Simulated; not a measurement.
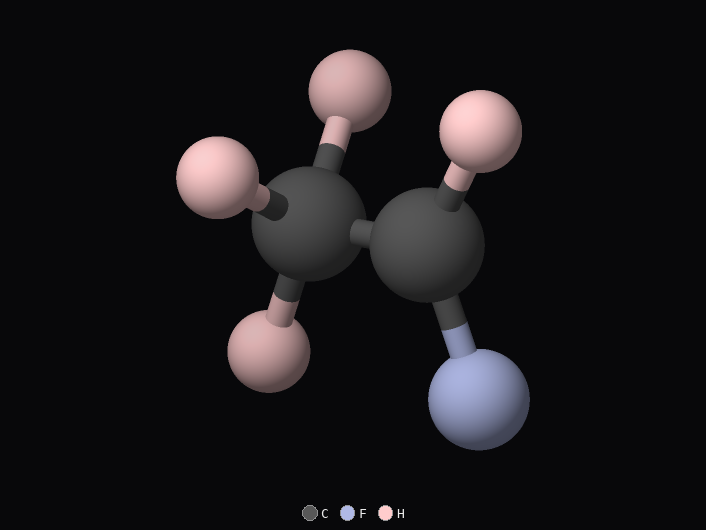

The structure as it stands in the input.

Input file:

```yaml
crystal:
  periodic: [false, false, false]
  atoms:
    - {symbol: C, position_ang: [-0.215412, -0.017571, -0.392313]}
    - {symbol: C, position_ang: [0.268730, 0.055230, 0.481001]}
    - {symbol: F, position_ang: [0.525235, 1.215878, 0.671680]}
    - {symbol: H, position_ang: [-1.152857, -0.587236, -0.027331]}
    - {symbol: H, position_ang: [-0.339746, 1.004442, -0.869461]}
    - {symbol: H, position_ang: [0.451426, -0.869952, 1.041691]}
    - {symbol: H, position_ang: [0.462624, -0.800791, -0.905267]}
basis:
  gaussian: {orbitals: def2-SVP}
total_charge: 1
hamiltonian: {xc: pbe, dispersion: d4}
relax: {f_tol: 0.03, max_steps: 250}
```

It was started with:

```sh
dft run in.yaml --threads 2 --pin off --events-out ev --progress --plain --max-ram 4352MiB
```

What the program printed (its end):

```
696 factors; their error is unknown
mean field -4837.42214626 eV, -177.7719849527 hartree, gradient 2.0e-5 eV, S^2 0.000000; 1 other end points of the search recorded, 0 dependent functions left out
the calculation of the forces begins
reference -4837.42216823 eV, -177.7719857599 hartree; 12, 12 occupied and 50, 50 virtual orbitals, 696 factors
Total energy: -4837.47470613 eV, -177.7739164922 hartree
Atom 0 at    -0.307443    -0.056416    -0.552172 Å, force     0.004874    -0.004767     0.009637 eV/Å
Atom 1 at     0.386631     0.111773     0.684188 Å, force    -0.013084    -0.022383    -0.015555 eV/Å
Atom 2 at     0.756722     1.251019     1.088615 Å, force    -0.000593     0.003031    -0.002725 eV/Å
Atom 3 at    -1.249666    -0.631083    -0.330355 Å, force     0.016295     0.019093    -0.007248 eV/Å
Atom 4 at    -0.492086     0.875601    -1.118214 Å, force    -0.000970    -0.023350     0.003655 eV/Å
Atom 5 at     0.652057    -0.721352     1.375521 Å, force     0.004085     0.005782     0.004719 eV/Å
Atom 6 at     0.253785    -0.829542    -1.147583 Å, force    -0.010607     0.022596     0.007516 eV/Å
Dipole moment:    -0.161103    -0.531847    -0.167244 e Å
```

The calculation behind this (7 atoms in its input) took 8.5 s on 2 threads of Intel Xeon Platinum 8488C. The host was shared, and the program was a development build.
